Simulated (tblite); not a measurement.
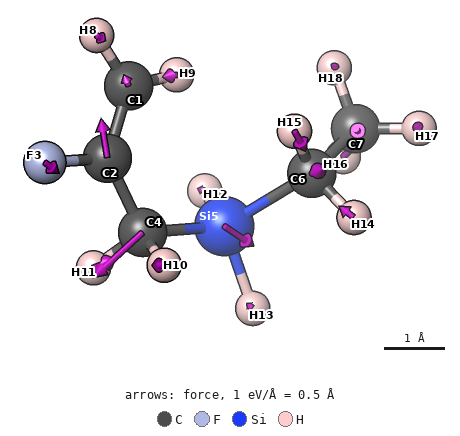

Starting geometry of C5H11FSi with the computed forces as purple arrows. A ball-and-stick model, seen at a tilt.

These are results of tblite, GFN2-xTB geometry optimisation, gas phase, not measurements. 

Is this structure relaxed? If not, where do the atoms go?

It isn't relaxed: the largest force vector, on C4, is 2.39 eV/Å. The final displacements have little in common with the starting forces (cosine between the two patterns 0.17). The energy falls by 11.9 kcal/mol in 214 geometry steps. The largest move after the best rigid fit is that of H9, 2.61 Å. By element the largest moves are H 2.61 Å, F 2.23 Å, C 1.09 Å, Si 0.33 Å. Among the contacts that change: C4–Si5 1.835 → 1.921 Å, C4–H11 1.136 → 1.087 Å, C7–H16 1.133 → 1.087 Å, C6–H15 1.124 → 1.092 Å. Among the angles between lasting bonds that change: C4–Si5–H12 116.2° → 107.8°, C2–C4–Si5 117.6° → 111.6°, C6–Si5–H13 105.2° → 111.2°. Among other motions, groups turn about C2–C4 by about 100°, Si5–C6 by about 40°, C6–C7 by about 35°.

Time and hardware: the GFN2-xTB geometry optimisation behind this (18 atoms in its input) needed 1.5 s on one thread of Arm Neoverse V1, with a peak memory of 0.18 GiB. The host was shared with other jobs.
